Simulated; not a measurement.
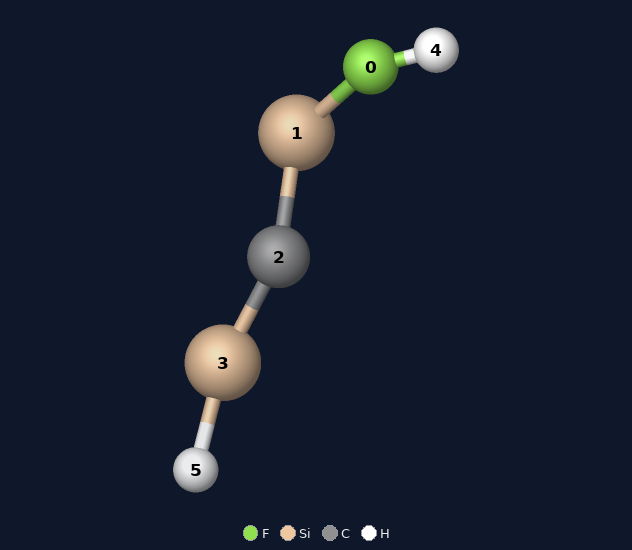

The structure as it stands in the input. Atoms are numbered from 0, in the order of the input.

Input file:

```yaml
crystal:
  periodic: [false, false, false]
  atoms:
    - {symbol: F, position_ang: [-0.801936, -2.344731, 0.863777]}
    - {symbol: Si, position_ang: [-0.512429, -0.819974, 0.881646]}
    - {symbol: C, position_ang: [0.180684, -0.060929, -0.485070]}
    - {symbol: Si, position_ang: [0.725668, 1.290087, -1.187177]}
    - {symbol: H, position_ang: [-0.456183, -3.182705, 0.943500]}
    - {symbol: H, position_ang: [1.311764, 2.149785, -2.230206]}
basis:
  gaussian: {orbitals: def2-SVP}
total_charge: 1
hamiltonian: {xc: pbe, dispersion: d4}
relax: {f_tol: 0.03, max_steps: 250}
```

Command:

```sh
dft run in.yaml --threads 2 --pin off --events-out ev --progress --plain --max-ram 4352MiB
```

Result (its end):

```
814 factors; their error is unknown
mean field -19510.24058467 eV, -716.9881169706 hartree, gradient 1.1e-5 eV, S^2 0.000000; 1 other end points of the search recorded, 0 dependent functions left out
the calculation of the forces begins
reference -19510.24061806 eV, -716.9881181978 hartree; 22, 22 occupied and 52, 52 virtual orbitals, 814 factors
Total energy: -19510.37413569 eV, -716.9930248800 hartree
Atom 0 at    -0.680975    -2.521641     1.012143 Å, force     0.018562     0.004408    -0.028838 eV/Å
Atom 1 at    -0.863810    -0.398262     1.239684 Å, force    -0.003010    -0.006629     0.003889 eV/Å
Atom 2 at     0.091507    -0.157912    -0.247590 Å, force     0.000805     0.003947     0.008163 eV/Å
Atom 3 at     0.704465     1.044304    -1.205514 Å, force     0.005783     0.022603    -0.020369 eV/Å
Atom 4 at    -0.180909    -2.794913     0.248992 Å, force    -0.013496     0.002281     0.019111 eV/Å
Atom 5 at     1.377291     1.859956    -2.261245 Å, force    -0.008644    -0.026611     0.018044 eV/Å
Dipole moment:     0.381687     0.382199    -0.589675 e Å
```

Cost: a run of the calculation behind this (6 atoms in its input) needed 15 s of wall time on 2 threads of Intel Xeon Platinum 8259CL. The host was shared with other jobs. The program was a development build.
